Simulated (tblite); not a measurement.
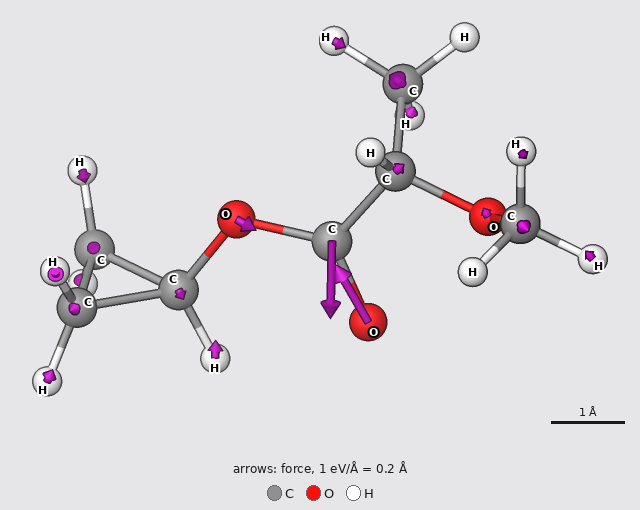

Starting geometry of C7H12O3 with the computed forces as purple arrows. A ball-and-stick model, seen at a tilt.

The calculation used GFN2-xTB geometry optimisation, gas phase (tblite). 

**Is this structure relaxed? If not, where do the atoms go?**

It isn't relaxed: the largest force vector, on a C atom, is 5.73 eV/Å. The final displacements have little in common with the starting forces (cosine between the two patterns 0.11). Over 124 geometry steps the energy falls by 0.954 eV. The largest move after the best rigid fit is that of an H atom, 1.30 Å. By element the largest moves are H 1.30 Å, O 0.56 Å, C 0.40 Å. Some distances before and after: C–O 1.283 → 1.201 Å, C–C 1.472 → 1.531 Å, C–H 1.116 → 1.079 Å, C–O 1.368 → 1.337 Å. Among the angles between lasting bonds that change: C–C–O 119.6° → 109.6°, C–C–H 112.4° → 120.5°, O–C–C 105.2° → 112.8°. Among other motions, torsion angles change about C–O by about 50°. Cost: 1.6 s on 1 thread of Arm Neoverse N1, on a shared host.
